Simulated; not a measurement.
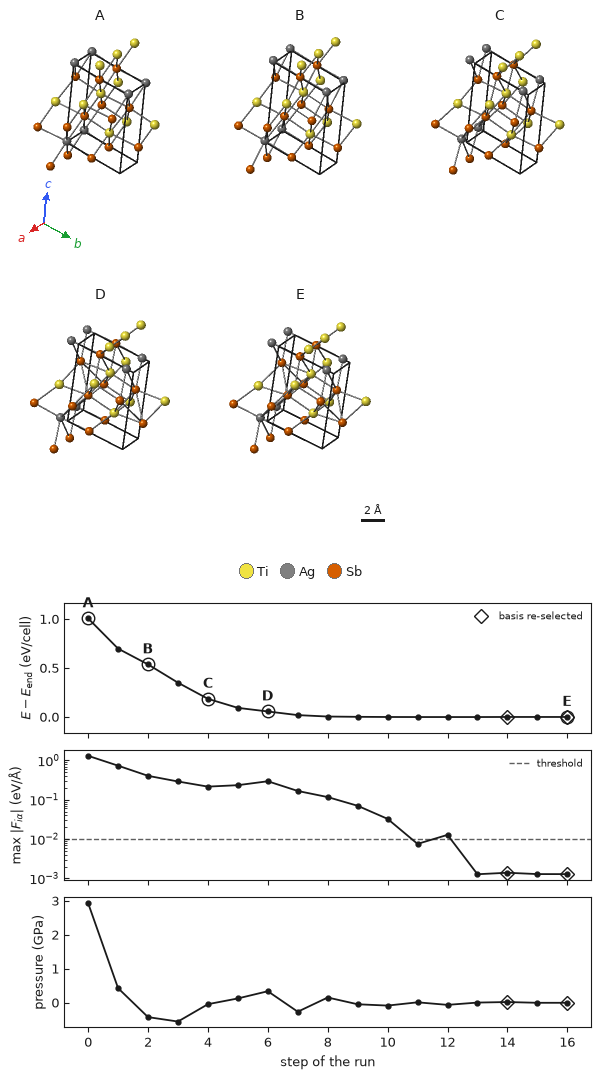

Frames of a relaxation of a crystal of Ti2AgSb3 (built on the Li2TiO3-71 type type), marked on the history of the run. The picture is a ball-and-stick view of the cell of the calculation, reduced to other axes, seen slightly off an axis. Lengths and directions refer to the drawn axes.

Case: shaken.

Method: DFT, PBEsol, plane waves, PAW. (plane-wave cutoff 420 eV; k-point mesh 6 × 6 × 6; occupations fermi dirac; smearing width 0.05 eV; no spin polarisation; cell and atoms relaxed; force threshold 0.01 eV/Å; at most 120 steps)

Describe the path.

Answer. The atom that moves furthest relative to the cell is the Ag atom (0.75 Å roughly along −b). By element the largest moves are Ag 0.75 Å, Ti 0.69 Å, Sb 0.56 Å. The volume changes by −4.7 %, with a 3.870 → 3.691 Å (−4.6 %), b 5.560 → 5.534 Å (−0.5 %), c 6.909 → 6.640 Å (−3.9 %), α 113.4° → 106.5°, β 104.7° → 106.1°, γ 91.7° → 90.0°. Near-neighbour distances that change, for instance: Sb–Sb 3.874 → 3.214 Å, Ag–Sb 2.794 → 3.131 Å, Sb–Ti 2.566 → 2.845 Å, Ag–Sb 2.747 → 2.972 Å. Bond angles that change, for instance: Ti–Sb–Ti 177.6° → 137.6°, Ti–Sb–Ti 176.3° → 137.6°, Sb–Ag–Sb 177.8° → 140.2°. The space group (tolerance 0.01 Å) goes from P1 (No. 1) to Cm (No. 8). The energy falls by 1.007 eV per cell of the calculation in 14 accepted moves (16 points after the start). Largest force component: 1.3 eV/Å at the start, 0.0013 eV/Å at the end. The pressure goes from 2.93 to 0.00 GPa. The SCF was repeated twice at an unchanged geometry on a basis and grid sized afresh for the cell, which shifted the energy by 0.8 meV per cell of the calculation at most. Energy changes below include the shifts from bases selected anew. From step 0 to 2: a Ti atom moves most (0.25 Å), volume +2.0 %, energy −0.471 eV per cell of the calculation. From step 2 to 4: the Ag atom moves most (0.36 Å), volume −3.7 %, energy −0.351 eV per cell of the calculation. From step 4 to 6: the Ag atom moves most (0.17 Å), volume −2.7 %, energy −0.129 eV per cell of the calculation. From step 6 to 16: Ti and Sb atoms move most (0.09 Å), volume −0.2 %, energy −56.1 meV per cell of the calculation.

Run time: the PBEsol relaxation behind this (6 atoms in its input) took 11 min on 2 threads of Arm Neoverse V2, with a peak memory of 0.81 GiB. The command was `dft run input.yaml --threads 2 --pin off --max-ram 2211MiB --backend cpu --events-out ev --progress --plain --runs-dir out`. The host was shared, so the time is rough. The program was a development build.
